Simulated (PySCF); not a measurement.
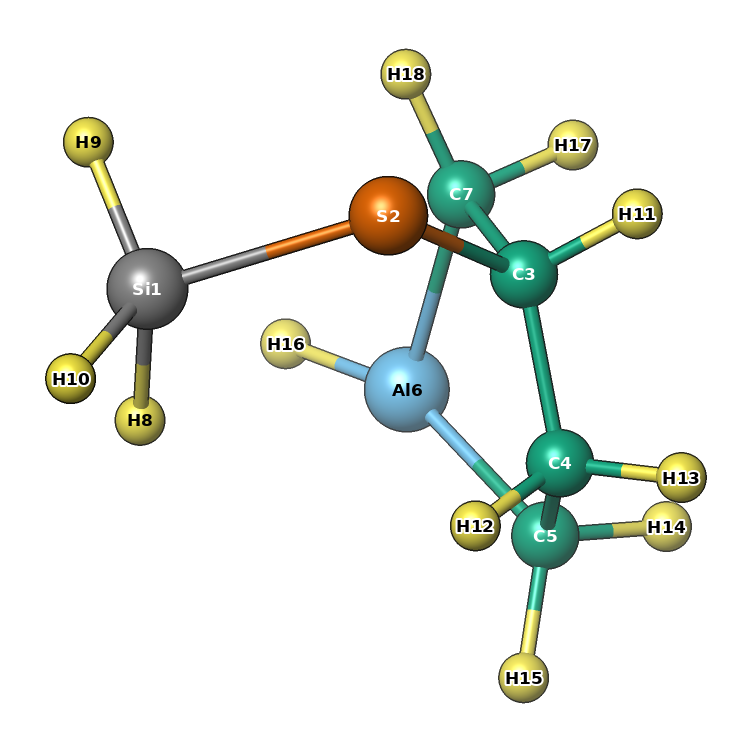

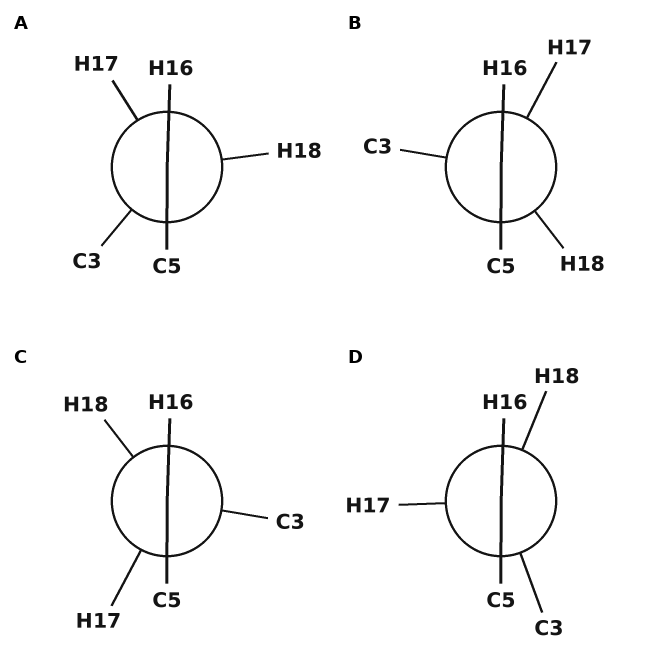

Distant atoms are faded towards the background colour. Bonds that would overlap in a projection are set slightly apart. Geometry: a frame of a GFN2-xTB molecular-dynamics simulation, not a minimum.

Question: Which Newman projection shows the view along Al6–C7, with Al6 in front?

Answer: D. The torsion angle C5–Al6–C7–C3 is −20°, synperiplanar.

Cost: the PBE0/pcSseg-1 NMR shielding run behind this (18 atoms in its input) took 84 s of wall time on one thread (processor not recorded).
